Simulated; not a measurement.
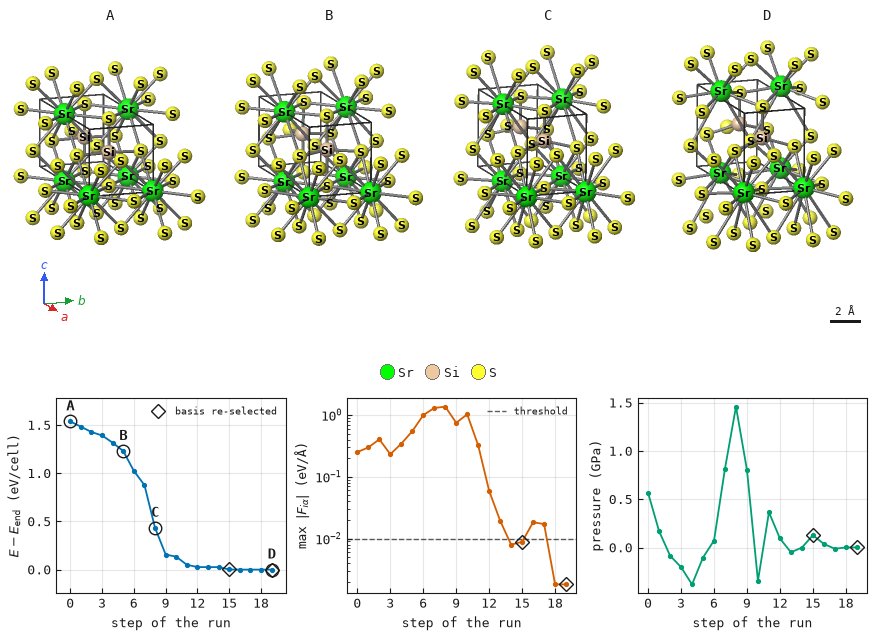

Frames of a relaxation of a crystal of SrSiS3 (built on the cubic perovskite type), marked on the history of the run. Style: ball-and-stick. Shown: the cell of the calculation, slightly off an axis.

Case: shaken.

Level of theory: DFT, PBEsol, plane waves, PAW. Settings: plane-wave cutoff 420 eV; k-point mesh 2 × 4 × 4; occupations fermi dirac; smearing width 0.05 eV; no spin polarisation; cell and atoms relaxed; force threshold 0.01 eV/Å; at most 120 steps.

### Describe the path.

The energy falls by 1.538 eV per cell of the calculation in 17 accepted moves (19 points after the start). Largest force component: 0.25 eV/Å at the start, 0.0018 eV/Å at the end. The pressure goes from 0.57 to 0.00 GPa. The SCF was repeated twice at an unchanged geometry on a basis and grid sized afresh for the cell, which shifted the energy by 24.3 meV per cell of the calculation at most. The atom that moves furthest relative to the cell is a Sr atom (0.51 Å along +c). By element the largest moves are Sr 0.51 Å, S 0.42 Å, Si 0.41 Å. The drawn cell changes as follows: a 9.277 → 8.781 Å (−5.3 %), b 4.561 → 4.298 Å (−5.8 %), c 4.622 → 5.622 Å (+21.6 %), α 90.8° → 90.0°, β 89.9° → 90.0°; the volume changes by +8.5 %. Near-neighbour distances that change, for instance: S–Si 2.287 → 3.499 Å, S–Si 2.349 → 3.499 Å, S–Sr 3.313 → 4.398 Å, S–Sr 3.342 → 4.398 Å. Near contacts open: S–Si (2.29 → 3.50 Å), S–Si (2.35 → 3.50 Å), S–Sr (3.31 → 4.40 Å), S–Sr (3.34 → 4.40 Å). Bond angles that change, for instance: S–Si–S 176.3° → 139.7°, Si–S–Si 176.3° → 139.7°, Si–S–Si 173.7° → 139.7°. The space group (tolerance 0.01 Å) goes from P1 (No. 1) to Pmm2 (No. 25). Cost: 6 min on 2 threads of Intel(R) Xeon(R) Processor @ 2.50GHz (Skylake/Cascade Lake), with other jobs on the host, peak memory 0.51 GiB. Energy changes below include the shifts from bases selected anew. From step 0 to 5: an S atom moves most (0.51 Å), volume +2.2 %, energy −0.307 eV per cell of the calculation. From step 5 to 8: a Si atom moves most (0.29 Å), volume +2.2 %, energy −0.797 eV per cell of the calculation. From step 8 to 19: a Sr atom moves most (0.53 Å), volume +3.8 %, energy −0.433 eV per cell of the calculation.

```csv
step,"E − E(0), meV/atom","largest force component, eV/Å","pressure, GPa","volume, Å³/atom",note
0,0.00,0.2510,0.57,19.554,
1,-5.41,0.2979,0.17,19.633,
2,-10.99,0.4037,-0.08,19.742,
3,-14.52,0.2315,-0.20,19.767,
4,-22.06,0.3428,-0.38,19.978,
5,-30.72,0.5453,-0.10,19.989,
6,-51.30,0.9927,0.07,19.960,
7,-66.05,1.2958,0.82,20.276,
8,-110.43,1.3629,1.46,20.436,
9,-138.08,0.7473,0.80,20.593,
10,-140.35,1.0221,-0.34,20.910,
11,-148.76,0.3222,0.37,20.986,
12,-151.09,0.0590,0.09,21.072,
13,-151.17,0.0194,-0.05,21.116,
14,-151.18,0.0080,0.00,21.108,
15,-153.61,0.0089,0.13,21.108,"same geometry, new basis"
16,-153.73,0.0184,0.04,21.182,
17,-153.74,0.0172,-0.01,21.233,
18,-153.75,0.0018,0.00,21.219,
19,-153.75,0.0018,0.00,21.219,"same geometry, new basis"
```
